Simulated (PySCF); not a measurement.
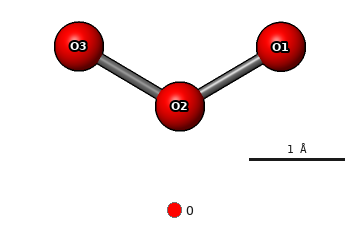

*The starting structure (ball-and-stick view, seen on its broad side; atoms are numbered from 1 in the order of the input).*

Bond lengths as drawn: O–O 1.24 Å.

O₃: geometry relaxation

- system: O₃, SMILES O=[O+][O-]
- method: PBE/6-31G*, RKS (PySCF 2.14.0)

The geometry comes from this level: PBE0-D4/def2-TZVP symmetrised. Figures and captions count atoms from 1; the log counts them from 0 in places.

Input file (calc.py):
```python
from pyscf import gto, dft, symm
from pyscf.hessian import thermo
from pyscf.geomopt.geometric_solver import kernel as optimise

mol = gto.M(
    atom='''
O      1.603809    -1.012700     0.773843
O     -0.432558    -0.600177    -0.301222
O     -1.171256     1.612881    -0.472622
''',
    basis='6-31g*',
    max_memory=1860,
    unit='bohr',
    verbose=3,
)

mf = dft.RKS(mol, xc='pbe')
mf.conv_tol = 1e-10
mf.grids.level = 4
converged, mol_eq = optimise(mf, maxsteps=80)
print('converged:', converged)
print(mol_eq.tostring())

mf.reset(mol_eq)
mol = mol_eq
mf.kernel()
e_tot = mf.e_tot
print(f'total energy: {e_tot:.8f} hartree')
hess = mf.Hessian().kernel()
modes = thermo.harmonic_analysis(mol, hess)
thermo.dump_normal_mode(mol, modes)
symm.geom.TOLERANCE = 1e-3  # for the symmetry number
th = thermo.thermo(mf, modes['freq_au'], 298.15, 101325)
thermo.dump_thermo(mol, th)
```

Hardware: 1 thread of Intel Xeon @ 2.50GHz (Skylake/Cascade Lake), 64 GiB of memory available, shared host.

Launched with:
```bash
OMP_NUM_THREADS=1 python calc.py
```

The program's output:
```
#|     Arguments passed to driver run_optimizer():      |#
customengine              <pyscf.geomopt.geometric_solver.PySCFEngine object>
maxiter                   80
----------------------------------------------------------
Custom engine selected.
Bonds will be generated from interatomic distances less than 1.20 times sum of covalent radii
9 internal coordinates being used (instead of 9 Cartesians)
Internal coordinate system (atoms numbered from 1):
Distance 1-2
Distance 2-3
Angle 1-2-3
Translation-X 1-3
Translation-Y 1-3
Translation-Z 1-3
Rotation-A 1-3
Rotation-B 1-3
Rotation-C 1-3
<class 'geometric.internal.Distance'> : 2
<class 'geometric.internal.Angle'> : 1
<class 'geometric.internal.TranslationX'> : 1
<class 'geometric.internal.TranslationY'> : 1
<class 'geometric.internal.TranslationZ'> : 1
<class 'geometric.internal.RotationA'> : 1
<class 'geometric.internal.RotationB'> : 1
<class 'geometric.internal.RotationC'> : 1
> ===== Optimization Info: ====
> Job type: Energy minimization
> Maximum number of optimization cycles: 80
> Initial / maximum trust radius (Angstrom): 0.100 / 0.300
> Convergence Criteria:
> Will converge when all 5 criteria are reached:
>  |Delta-E| < 1.00e-06
>  RMS-Grad  < 3.00e-04
>  Max-Grad  < 4.50e-04
>  RMS-Disp  < 1.20e-03
>  Max-Disp  < 1.80e-03
> === End Optimization Info ===

Geometry optimization cycle 1
Cartesian coordinates (Angstrom)
 Atom        New coordinates             dX        dY        dZ
   O   0.848699  -0.535898   0.409500   -0.000000  0.000000  0.000000
   O  -0.228900  -0.317600  -0.159400    0.000000  0.000000  0.000000
   O  -0.619802   0.853500  -0.250101    0.000000  0.000000  0.000000
converged SCF energy = -225.210282168926
--------------- RKS_Scanner gradients ---------------
         x                y                z
0 O    -0.0458245215     0.0101444170    -0.0240995467
1 O     0.0284637424     0.0394967177     0.0198199305
2 O     0.0173593917    -0.0496400544     0.0042794502
----------------------------------------------
cycle 1: E = -225.210282169  dE = -225.21  norm(grad) = 0.0912709
Step    0 : Gradient = 5.270e-02/5.276e-02 (rms/max) Energy = -225.2102821689
Hessian Eigenvalues: 5.00000e-02 5.00000e-02 5.00000e-02 ... 2.50000e-01 8.78526e-01 8.78550e-01

Geometry optimization cycle 2
Cartesian coordinates (Angstrom)
 Atom        New coordinates             dX        dY        dZ
   O   0.871495  -0.552493   0.420248    0.022796 -0.016595  0.010748
   O  -0.233190  -0.323559  -0.162387   -0.004290 -0.005959 -0.002987
   O  -0.638263   0.876020  -0.257857   -0.018461  0.022520 -0.007756
converged SCF energy = -225.21411609283
--------------- RKS_Scanner gradients ---------------
         x                y                z
0 O    -0.0116592211    -0.0006210238    -0.0064690496
1 O     0.0099888320     0.0138572758     0.0069530386
2 O     0.0016690055    -0.0132349610    -0.0004838616
----------------------------------------------
cycle 2: E = -225.214116093  dE = -0.00383392  norm(grad) = 0.0263913
Step    1 : Displace = 2.504e-02/3.016e-02 (rms/max) Trust = 1.000e-01 (=) Grad = 1.524e-02/1.844e-02 (rms/max) E (change) = -225.2141160928 (-3.834e-03) Quality = 1.207
Hessian Eigenvalues: 5.00000e-02 5.00000e-02 5.00000e-02 ... 2.49675e-01 6.71536e-01 8.78538e-01

Geometry optimization cycle 3
Cartesian coordinates (Angstrom)
 Atom        New coordinates             dX        dY        dZ
   O   0.875086  -0.544632   0.423019    0.003591  0.007861  0.002771
   O  -0.242899  -0.337028  -0.169145   -0.009709 -0.013469 -0.006758
   O  -0.632085   0.881572  -0.253875    0.006178  0.005552  0.003982
converged SCF energy = -225.21440871609
--------------- RKS_Scanner gradients ---------------
         x                y                z
0 O    -0.0008845370     0.0040060218    -0.0000600527
1 O    -0.0027163372    -0.0037686763    -0.0018932895
2 O     0.0035988484    -0.0002359319     0.0019532576
----------------------------------------------
cycle 3: E = -225.214408716  dE = -0.000292623  norm(grad) = 0.0076696
Step    2 : Displace = 1.276e-02/1.792e-02 (rms/max) Trust = 1.414e-01 (+) Grad = 4.428e-03/5.017e-03 (rms/max) E (change) = -225.2144087161 (-2.926e-04) Quality = 0.666
Hessian Eigenvalues: 5.00000e-02 5.00000e-02 5.00000e-02 ... 4.43393e-01 4.99519e-01 8.78538e-01

Geometry optimization cycle 4
Cartesian coordinates (Angstrom)
 Atom        New coordinates             dX        dY        dZ
   O   0.878879  -0.552730   0.424226    0.003793 -0.008098  0.001207
   O  -0.239024  -0.331683  -0.166450    0.003875  0.005345  0.002694
   O  -0.639695   0.884283  -0.257775   -0.007611  0.002711 -0.003900
converged SCF energy = -225.214494359639
--------------- RKS_Scanner gradients ---------------
         x                y                z
0 O     0.0007683441    -0.0006321722     0.0003571566
1 O    -0.0000805003    -0.0001127511    -0.0000585227
2 O    -0.0006896417     0.0007463422    -0.0002986481
----------------------------------------------
cycle 4: E = -225.21449436  dE = -8.56435e-05  norm(grad) = 0.00150399
Step    3 : Displace = 8.421e-03/8.998e-03 (rms/max) Trust = 1.414e-01 (=) Grad = 8.683e-04/1.059e-03 (rms/max) E (change) = -225.2144943596 (-8.564e-05) Quality = 0.844
Hessian Eigenvalues: 4.99999e-02 5.00000e-02 5.00000e-02 ... 4.43718e-01 5.72196e-01 8.78538e-01

Geometry optimization cycle 5
Cartesian coordinates (Angstrom)
 Atom        New coordinates             dX        dY        dZ
   O   0.878036  -0.551648   0.423855   -0.000842  0.001083 -0.000370
   O  -0.239274  -0.332048  -0.166625   -0.000250 -0.000365 -0.000175
   O  -0.638555   0.883528  -0.257229    0.001140 -0.000755  0.000546
converged SCF energy = -225.214497150629
--------------- RKS_Scanner gradients ---------------
         x                y                z
0 O    -0.0000010280    -0.0000136459    -0.0000000132
1 O     0.0000132519     0.0000174545     0.0000068054
2 O    -0.0000140589    -0.0000023709    -0.0000068139
----------------------------------------------
cycle 5: E = -225.214497151  dE = -2.79099e-06  norm(grad) = 3.10412e-05
Step    4 : Displace = 1.213e-03/1.447e-03 (rms/max) Trust = 2.000e-01 (+) Grad = 1.792e-05/2.295e-05 (rms/max) E (change) = -225.2144971506 (-2.791e-06) Quality = 1.017
Hessian Eigenvalues: 4.99960e-02 5.00000e-02 5.00000e-02 ... 4.41753e-01 5.66334e-01 8.78538e-01

Geometry optimization cycle 6
Cartesian coordinates (Angstrom)
 Atom        New coordinates             dX        dY        dZ
   O   0.878045  -0.551656   0.423833    0.000009 -0.000008 -0.000023
   O  -0.239280  -0.332079  -0.166631   -0.000006 -0.000031 -0.000006
   O  -0.638499   0.883520  -0.257200    0.000056 -0.000007  0.000029
converged SCF energy = -225.21449715184
--------------- RKS_Scanner gradients ---------------
         x                y                z
0 O    -0.0000009490     0.0000010312     0.0000015666
1 O     0.0000005139     0.0000001474    -0.0000019876
2 O    -0.0000014006     0.0000002602     0.0000003995
----------------------------------------------
cycle 6: E = -225.214497152  dE = -1.21133e-09  norm(grad) = 3.29298e-06
```

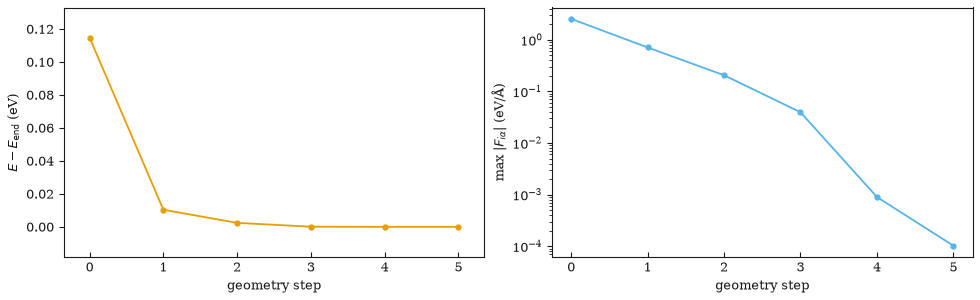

*Progress of the relaxation, step by step (steps are counted from 0).*

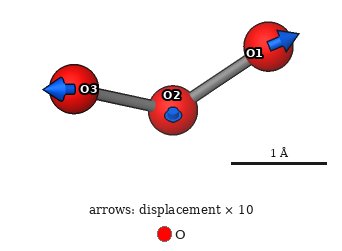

*The starting structure with the displacements as blue arrows, magnified 10 times (ball-and-stick view, seen at a tilt). The two geometries are laid on each other by the best rigid fit.*

After 5 geometry steps the energy has fallen by 0.115 eV. The largest force component goes from 2.6 to 0.0001 eV/Å. The largest moves after the best rigid fit, 0.036 Å, are those of O1 and O3. Among the contacts that change: O1–O2 1.238 → 1.283 Å. (Atoms are counted from 1 in the order of the input.)

```
Step    5 : Displace = 2.753e-05/2.757e-05 (rms/max) Trust = 2.828e-01 (+) Grad = 1.901e-06/2.102e-06 (rms/max) E (change) = -225.2144971518 (-1.211e-09) Quality = 0.847
Hessian Eigenvalues: 4.99960e-02 5.00000e-02 5.00000e-02 ... 4.41753e-01 5.66334e-01 8.78538e-01
Converged! =D

converged: True
O           0.87804523       -0.55165600        0.42383269
O          -0.23927981       -0.33207873       -0.16663112
O          -0.63849910        0.88352048       -0.25719953
converged SCF energy = -225.214497151841
total energy: -225.21449715 hartree
Mode                                 0                   1                   2
Irrep
Freq [cm^-1]                      702.5114           1095.7734           1198.6428
Reduced mass [au]                  15.9990             15.9990             15.9990
Force const [Dyne/A]                4.6521             11.3184             13.5432
Char temp [K]                    1010.7575           1576.5740           1724.5802
Normal mode                   x     y     z       x     y     z       x     y     z
       0   O                 0.07 -0.14  0.03   -0.10  0.02 -0.05    0.11  0.00  0.06
       1   O                 0.06  0.08  0.04    0.13 -0.13  0.06   -0.09 -0.13 -0.06
       2   O                -0.13  0.06 -0.07   -0.04  0.11 -0.01   -0.02  0.13  0.00
temperature 298.1500 [K]
pressure 101325.00 [Pa]
Rotational constants [GHz] 107.83206 13.09777 11.67916
Symmetry number 2
Zero-point energy (ZPE) 0.00683 [Eh]   17925.608 [J/mol]
                           tot       elec      trans        rot        vib
Entropy [J/mol/K]       238.762      0.000    157.025     80.029      1.708
Cv [J/mol/K]             30.440      0.000     12.472     12.472      5.497
Cp [J/mol/K]             38.755      0.000     20.786     12.472      5.497
Internal energy [J/mol]                      3718.434   3718.434  18329.549
Internal energy [Eh]   -225.20468  -225.21450
Enthalpy [J/mol]                             6197.391   3718.434  18329.549
Enthalpy [Eh]          -225.20374
Gibbs free energy [J/mol]                  -40619.750 -20142.186  17820.421
Gibbs free energy [Eh] -225.23085
```

Trajectory as extended XYZ (Å, eV, eV/Å), 6 frames, from step=0 to step=5:
```
3
Properties=species:S:1:pos:R:3:forces:R:3 step=0 energy=-6128.28397
O     0.8487   -0.5359    0.4095    2.3564  -0.5216   1.2392
O    -0.2289   -0.3176   -0.1594   -1.4637  -2.0310  -1.0192
O    -0.6198    0.8535   -0.2501   -0.8927   2.5526  -0.2201
3
Properties=species:S:1:pos:R:3:forces:R:3 step=1 energy=-6128.38830
O     0.8715   -0.5525    0.4202    0.5995   0.0319   0.3327
O    -0.2332   -0.3236   -0.1624   -0.5136  -0.7126  -0.3575
O    -0.6383    0.8760   -0.2579   -0.0858   0.6806   0.0249
3
Properties=species:S:1:pos:R:3:forces:R:3 step=2 energy=-6128.39626
O     0.8751   -0.5446    0.4230    0.0455  -0.2060   0.0031
O    -0.2429   -0.3370   -0.1691    0.1397   0.1938   0.0974
O    -0.6321    0.8816   -0.2539   -0.1851   0.0121  -0.1004
3
Properties=species:S:1:pos:R:3:forces:R:3 step=3 energy=-6128.39859
O     0.8789   -0.5527    0.4242   -0.0395   0.0325  -0.0184
O    -0.2390   -0.3317   -0.1664    0.0041   0.0058   0.0030
O    -0.6397    0.8843   -0.2578    0.0355  -0.0384   0.0154
3
Properties=species:S:1:pos:R:3:forces:R:3 step=4 energy=-6128.39867
O     0.8780   -0.5516    0.4239    0.0001   0.0007   0.0000
O    -0.2393   -0.3320   -0.1666   -0.0007  -0.0009  -0.0003
O    -0.6386    0.8835   -0.2572    0.0007   0.0001   0.0003
3
Properties=species:S:1:pos:R:3:forces:R:3 step=5 energy=-6128.39867
O     0.8780   -0.5517    0.4238    0.0000  -0.0001  -0.0001
O    -0.2393   -0.3321   -0.1666    0.0000   0.0000   0.0001
O    -0.6385    0.8835   -0.2572    0.0001   0.0000   0.0000
```

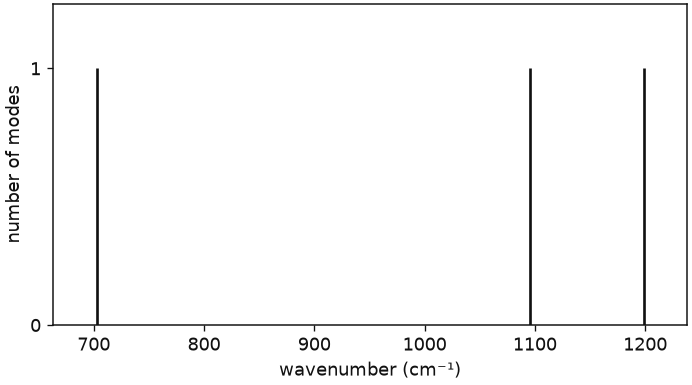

*Harmonic vibrational wavenumbers from the force constants; neighbouring modes closer than 3 cm⁻¹ are counted in one stick.*

3 modes from 703 to 1199 cm⁻¹, none imaginary.

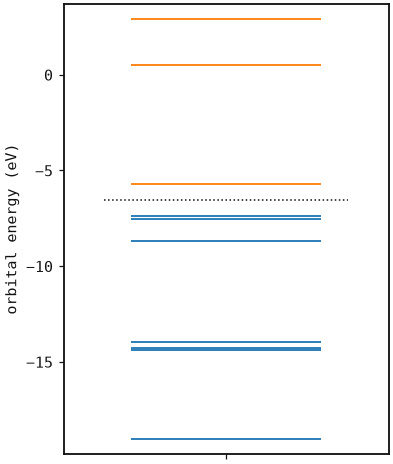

*Orbital energies near the frontier; the dotted line parts filled from empty levels, and levels within 0.02 eV of each other stand side by side.*

Highest filled −7.38 eV, lowest empty −5.72 eV, 1.66 eV apart.

Results in brief:

- outcome: converged
- total energy: −225.214497 hartree
- basis functions: 42
- HOMO: −7.38 eV
- LUMO: −5.72 eV
- zero-point energy: 0.006828 hartree
- dipole moment: 0.57 D
- wavenumbers, lowest and highest: 703 and 1199 cm⁻¹
- wall time: 43 s
- peak memory: 0.63 GiB
